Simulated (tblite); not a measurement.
# Run report: C5H11AlN2, geometry relaxation

System: C5H11AlN2, SMILES C1C[N](C2CC2)[AlH][NH]1.
Method: GFN2-xTB geometry optimisation, gas phase (tblite 0.8.0).

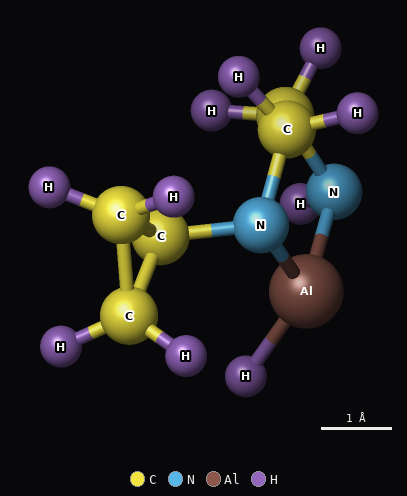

The input geometry (ball-and-stick view, seen at a tilt). Sticks mark near contacts. Bond lengths as drawn: Al–H 1.60 Å, Al–N 1.87 to 1.89 Å, C–C 1.51 to 1.55 Å, C–H 1.10 to 1.13 Å, C–N 1.45 to 1.48 Å and H–N 1.05 Å.

**Input file**
```
{"job": {"xc": "GFN2-xTB", "basis": "xTB", "kind": "relax"}, "charge": 0, "multiplicity": 1}
C     -2.078500    -0.136600     0.735700
C     -0.949500     0.928600     0.727000
N      0.029500     0.713200    -0.357600
C      1.041800    -0.249600     0.027400
C      2.263800     0.389600     0.672200
C      2.329100    -0.140000    -0.759700
Al    -1.108500    -0.065800    -1.644800
N     -2.636300    -0.336200    -0.603100
H     -1.690000    -1.096800     1.148500
H     -2.903100     0.205700     1.418100
H     -1.400900     1.932000     0.618800
H     -0.439700     0.923800     1.729000
H      0.747100    -1.257000     0.436900
H      2.241900     1.499300     0.731400
H      2.784300    -0.234900     1.412800
H      2.890100    -1.092000    -0.848400
H      2.344600     0.654100    -1.535000
H     -0.558500    -1.285600    -2.522800
H     -2.916900    -1.342700    -0.694900
```

The first line tells a small driver script what to run in tblite; the rest is the geometry in Å.

Machine: 1 CPU thread, shared host.

Run as:
```bash
OMP_NUM_THREADS=1 python <driver script> task.json out
```

**Log**
```
step      E/eV     max force
  0    -630.93010    1.343
  1    -631.11985    0.969
  2    -631.29179    0.674
  3    -631.33382    0.507
  4    -631.37846    0.498
  5    -631.40714    0.556
  6    -631.44920    0.671
  7    -631.48869    0.563
  8    -631.53182    0.453
  9    -631.57148    0.406
 10    -631.61001    0.422
 11    -631.64191    0.457
 12    -631.67325    0.419
 13    -631.69088    0.950
 14    -631.70237    0.478
 15    -631.71858    0.176
 16    -631.72474    0.239
 17    -631.73478    0.323
 18    -631.74134    0.230
 19    -631.74813    0.149
 20    -631.75228    0.179
 21    -631.75721    0.176
 22    -631.76553    0.375
 23    -631.77570    0.365
 24    -631.78948    0.345
 25    -631.80348    0.288
 26    -631.82144    0.279
 27    -631.83488    0.323
 28    -631.85561    0.296
 29    -631.87448    0.286
 30    -631.89396    0.308
 31    -631.91014    0.235
 32    -631.92331    0.232
 33    -631.92351    0.268
 34    -631.93517    0.211
 35    -631.93946    0.158
 36    -631.94744    0.129
 37    -631.95110    0.149
 38    -631.95669    0.166
 39    -631.96441    0.188
 40    -631.97590    0.246
 41    -631.98803    0.256
 42    -631.99859    0.220
 43    -632.00697    0.209
 44    -632.01367    0.171
 45    -632.01949    0.132
 46    -632.02409    0.177
 47    -632.02800    0.140
 48    -632.03153    0.130
 49    -632.03463    0.165
 50    -632.03690    0.155
 51    -632.03890    0.115
 52    -632.04033    0.083
 53    -632.04157    0.079
 54    -632.04268    0.084
 55    -632.04376    0.078
 56    -632.04485    0.068
 57    -632.04608    0.071
 58    -632.04751    0.091
 59    -632.04915    0.090
 60    -632.05087    0.093
 61    -632.05255    0.114
 62    -632.05417    0.115
 63    -632.05595    0.117
 64    -632.05789    0.115
 65    -632.06039    0.131
 66    -632.06354    0.166
 67    -632.06825    0.174
 68    -632.07424    0.184
 69    -632.08086    0.221
 70    -632.08667    0.223
 71    -632.09236    0.223
 72    -632.09951    0.277
 73    -632.11069    0.218
 74    -632.12552    0.268
 75    -632.13310    0.209
 76    -632.14326    0.226
 77    -632.15268    0.169
 78    -632.15161    0.381
 79    -632.15890    0.458
 80    -632.16542    0.141
 81    -632.16963    0.111
 82    -632.17388    0.137
 83    -632.17806    0.146
 84    -632.18092    0.129
 85    -632.18317    0.140
 86    -632.18510    0.126
 87    -632.18674    0.116
 88    -632.18812    0.087
 89    -632.18927    0.092
 90    -632.19011    0.070
 91    -632.19065    0.071
 92    -632.19101    0.044
 93    -632.19136    0.044
 94    -632.19178    0.044
 95    -632.19214    0.035
 96    -632.19243    0.035
 97    -632.19272    0.047
 98    -632.19301    0.047
 99    -632.19329    0.038
100    -632.19351    0.032
101    -632.19368    0.028
102    -632.19384    0.026
103    -632.19399    0.023
104    -632.19412    0.019
105    -632.19424    0.026
106    -632.19434    0.022
107    -632.19443    0.017
108    -632.19451    0.016
109    -632.19458    0.018
110    -632.19463    0.019
111    -632.19468    0.015
112    -632.19473    0.015
113    -632.19477    0.014
114    -632.19480    0.012
115    -632.19484    0.013
116    -632.19488    0.014
117    -632.19493    0.019
118    -632.19498    0.016
119    -632.19503    0.013
120    -632.19507    0.012
121    -632.19512    0.017
122    -632.19515    0.016
123    -632.19518    0.010
124    -632.19520    0.008
125    -632.19521    0.008
126    -632.19522    0.007
127    -632.19522    0.005
128    -632.19523    0.005
129    -632.19523    0.006
130    -632.19524    0.008
131    -632.19525    0.007
132    -632.19525    0.006
133    -632.19526    0.007
134    -632.19527    0.009
135    -632.19528    0.008
136    -632.19529    0.007
137    -632.19530    0.008
138    -632.19531    0.007
139    -632.19532    0.009
140    -632.19533    0.008
141    -632.19534    0.006
142    -632.19535    0.004
143    -632.19535    0.005
144    -632.19535    0.003
145    -632.19536    0.003
146    -632.19536    0.003
```

**Trajectory as extended XYZ (Å, eV, eV/Å), 6 of the 12 frames kept, from step=0 to step=146**
```
19
Properties=species:S:1:pos:R:3:forces:R:3 step=0 energy=-630.93010
C    -2.0785   -0.1366    0.7357   -0.4700  -0.1500   0.8310
C    -0.9495    0.9286    0.7270    0.1890   0.0830   0.4940
N     0.0295    0.7132   -0.3576   -0.8420  -0.6830   0.2300
C     1.0418   -0.2496    0.0274    0.4730   0.3020   0.1180
C     2.2638    0.3896    0.6722   -0.0920  -0.1220  -0.7110
C     2.3291   -0.1400   -0.7597   -0.0640  -0.1680   0.7480
Al   -1.1085   -0.0658   -1.6448    0.2090  -0.7600   0.7240
N    -2.6363   -0.3362   -0.6031    0.7040  -0.9270  -0.6690
H    -1.6900   -1.0968    1.1485   -0.0610   0.5870  -0.1210
H    -2.9031    0.2057    1.4181    0.5570  -0.1780  -0.3270
H    -1.4009    1.9320    0.6188    0.0830  -0.3670  -0.2180
H    -0.4397    0.9238    1.7290   -0.2530  -0.0740  -0.7900
H     0.7471   -1.2570    0.4369    0.1650   0.9930  -0.5150
H     2.2419    1.4993    0.7314    0.1460  -1.1630   0.4130
H     2.7843   -0.2349    1.4128   -0.2420   0.8700  -0.2180
H     2.8901   -1.0920   -0.8484   -0.3340   1.0100  -0.5120
H     2.3446    0.6541   -1.5350    0.1260  -1.1140   0.4490
H    -0.5585   -1.2856   -2.5228   -0.2060   0.6760   0.0170
H    -2.9169   -1.3427   -0.6949   -0.0870   1.1860   0.0590
19
Properties=species:S:1:pos:R:3:forces:R:3 step=26 energy=-631.82144
C    -2.1492   -0.2224    0.8244    0.0840  -0.0320  -0.1080
C    -0.9770    0.7824    0.6844   -0.1310  -0.0810  -0.0260
N    -0.0096    0.3313   -0.3132    0.0570   0.0360   0.0030
C     1.1817   -0.3097    0.1600   -0.0630  -0.0210   0.0420
C     2.3713    0.4650    0.6629   -0.0650   0.0370  -0.0320
C     2.4006   -0.1747   -0.7006    0.0430   0.0770   0.1040
Al   -1.0989   -0.3436   -1.5884    0.0960   0.0230   0.0310
N    -2.5269   -0.6225   -0.5488    0.1260   0.1620   0.0870
H    -1.7953   -1.0659    1.4255   -0.0230  -0.2380  -0.1370
H    -2.9894    0.2168    1.3709    0.0200   0.1610  -0.1180
H    -1.4298    1.7045    0.2997    0.1160   0.1270   0.0580
H    -0.4885    0.9760    1.6405   -0.0590   0.0110   0.0780
H     0.9973   -1.2621    0.6535    0.2160  -0.0960   0.0470
H     2.3170    1.5428    0.7205   -0.0330  -0.0610  -0.0330
H     2.9468    0.0071    1.4646   -0.0820   0.1350  -0.2300
H     3.0524   -1.0187   -0.8741   -0.0800  -0.0180   0.0510
H     2.2914    0.4847   -1.5570    0.0350  -0.1170   0.1810
H    -0.6007   -0.6348   -2.9777   -0.1250  -0.0110  -0.1710
H    -3.5031   -0.8470   -0.6553   -0.1310  -0.0960   0.1730
19
Properties=species:S:1:pos:R:3:forces:R:3 step=53 energy=-632.04157
C    -2.2200   -0.1962    0.7732   -0.0200  -0.0240  -0.0160
C    -0.8725    0.5335    0.7028    0.0130  -0.0150   0.0150
N     0.0194   -0.0966   -0.2856    0.0300   0.0070   0.0100
C     1.3007   -0.4433    0.2338    0.0130   0.0240   0.0570
C     2.2976    0.6411    0.5602   -0.0420   0.0070  -0.0180
C     2.5191   -0.2647   -0.6138   -0.0050  -0.0300  -0.0050
Al   -1.1704   -0.3076   -1.6154    0.0140  -0.0220   0.0330
N    -2.6256   -0.5062   -0.6005   -0.0560   0.0380  -0.0410
H    -2.1054   -1.1098    1.3704   -0.0530   0.0060   0.0030
H    -2.9489    0.4550    1.2719   -0.0200  -0.0460   0.0040
H    -1.0753    1.5679    0.3944   -0.0220   0.0280  -0.0030
H    -0.4038    0.5593    1.6882    0.0200  -0.0060   0.0350
H     1.2943   -1.2972    0.9126    0.0340   0.0150   0.0000
H     2.0185    1.6634    0.3565   -0.0200  -0.0020  -0.0010
H     2.9121    0.5192    1.4411    0.0180   0.0050  -0.0630
H     3.3042   -1.0020   -0.5590    0.0130  -0.0430  -0.0060
H     2.3608    0.1453   -1.5990    0.0140   0.0360  -0.0280
H    -1.0343   -0.0165   -3.0918    0.0570  -0.0070   0.0070
H    -3.5801   -0.8354   -0.6482    0.0120   0.0300   0.0170
19
Properties=species:S:1:pos:R:3:forces:R:3 step=92 energy=-632.19101
C    -2.3517   -0.2015    0.7050   -0.0300   0.0020  -0.0260
C    -0.9058    0.1582    1.0924   -0.0180  -0.0070  -0.0120
N     0.0120   -0.2936    0.0477    0.0140   0.0400  -0.0120
C     1.3827   -0.3132    0.4181   -0.0040  -0.0110   0.0030
C     2.2467    0.8924    0.1562    0.0050  -0.0040   0.0160
C     2.3851   -0.3412   -0.6890   -0.0060  -0.0050  -0.0070
Al   -0.8999   -0.2739   -1.4971   -0.0250  -0.0140   0.0160
N    -2.5092   -0.1304   -0.7542    0.0230   0.0140   0.0160
H    -2.5846   -1.2104    1.0704    0.0220   0.0060  -0.0040
H    -3.0326    0.4978    1.2034   -0.0240   0.0060   0.0130
H    -0.8333    1.2466    1.2309    0.0250  -0.0300   0.0000
H    -0.6552   -0.3125    2.0518   -0.0080  -0.0140  -0.0010
H     1.5904   -0.8917    1.3187    0.0220   0.0200  -0.0040
H     1.7615    1.7518   -0.2842    0.0360  -0.0100  -0.0170
H     3.0407    1.1316    0.8478   -0.0150   0.0030   0.0030
H     3.2691   -0.9512   -0.5815    0.0060   0.0190  -0.0080
H     1.9776   -0.3079   -1.6928    0.0230  -0.0040   0.0240
H    -0.4207   -0.2985   -2.9318   -0.0040  -0.0080   0.0000
H    -3.4828   -0.1431   -1.0200   -0.0410  -0.0020  -0.0010
19
Properties=species:S:1:pos:R:3:forces:R:3 step=119 energy=-632.19503
C    -2.3612   -0.1982    0.7004   -0.0030  -0.0030   0.0000
C    -0.9091    0.1249    1.1034   -0.0050  -0.0010  -0.0060
N     0.0123   -0.2730    0.0405    0.0010  -0.0030  -0.0090
C     1.3828   -0.2829    0.4147   -0.0020  -0.0040   0.0000
C     2.2546    0.9130    0.1340    0.0060  -0.0020  -0.0100
C     2.3972   -0.3412   -0.6800    0.0010  -0.0050   0.0030
Al   -0.9104   -0.2704   -1.4972   -0.0060  -0.0040  -0.0040
N    -2.5175   -0.0934   -0.7561   -0.0030   0.0060  -0.0020
H    -2.6096   -1.2114    1.0423    0.0060  -0.0090   0.0030
H    -3.0326    0.4986    1.2164   -0.0010   0.0000  -0.0080
H    -0.8193    1.2008    1.3046    0.0000   0.0070   0.0110
H    -0.6667   -0.4054    2.0341   -0.0050   0.0060   0.0060
H     1.5869   -0.8375    1.3304    0.0060   0.0030   0.0090
H     1.7892    1.7648   -0.3404   -0.0080  -0.0060   0.0030
H     3.0383    1.1652    0.8323    0.0030  -0.0020   0.0000
H     3.2788   -0.9500   -0.5493    0.0000   0.0020  -0.0020
H     2.0024   -0.3311   -1.6884    0.0090   0.0090   0.0040
H    -0.4331   -0.3667   -2.9290   -0.0050  -0.0010  -0.0040
H    -3.4926   -0.0969   -1.0212    0.0070   0.0070   0.0060
19
Properties=species:S:1:pos:R:3:forces:R:3 step=146 energy=-632.19536
C    -2.3593   -0.2031    0.6991    0.0010   0.0010   0.0000
C    -0.9096    0.1277    1.1018    0.0010   0.0000   0.0000
N     0.0122   -0.2738    0.0397    0.0000   0.0000   0.0000
C     1.3829   -0.2841    0.4148    0.0000   0.0010   0.0010
C     2.2543    0.9127    0.1353    0.0010  -0.0010  -0.0010
C     2.3996   -0.3414   -0.6781   -0.0010  -0.0010   0.0010
Al   -0.9133   -0.2729   -1.4971    0.0010   0.0010  -0.0010
N    -2.5182   -0.0787   -0.7557   -0.0020  -0.0010  -0.0020
H    -2.5957   -1.2237    1.0280    0.0010   0.0000   0.0000
H    -3.0365    0.4803    1.2249    0.0000   0.0010   0.0000
H    -0.8238    1.2051    1.2984    0.0000   0.0000   0.0000
H    -0.6665   -0.3963    2.0358    0.0000  -0.0010   0.0010
H     1.5872   -0.8372    1.3315   -0.0010  -0.0010   0.0000
H     1.7868    1.7628   -0.3397    0.0000   0.0000   0.0010
H     3.0364    1.1662    0.8350    0.0000   0.0000  -0.0010
H     3.2814   -0.9496   -0.5459    0.0000   0.0020   0.0000
H     2.0089   -0.3291   -1.6879    0.0000   0.0000   0.0010
H    -0.4430   -0.3921   -2.9294    0.0000  -0.0010   0.0000
H    -3.4935   -0.0639   -1.0186   -0.0010   0.0000   0.0010
```

**Summary**

- outcome: converged
- total energy: −632.1954 eV
- wall time: 0.91 s
- peak memory: 0.18 GiB

Hardware: one thread of Arm Neoverse V2. The machine was shared with other jobs.
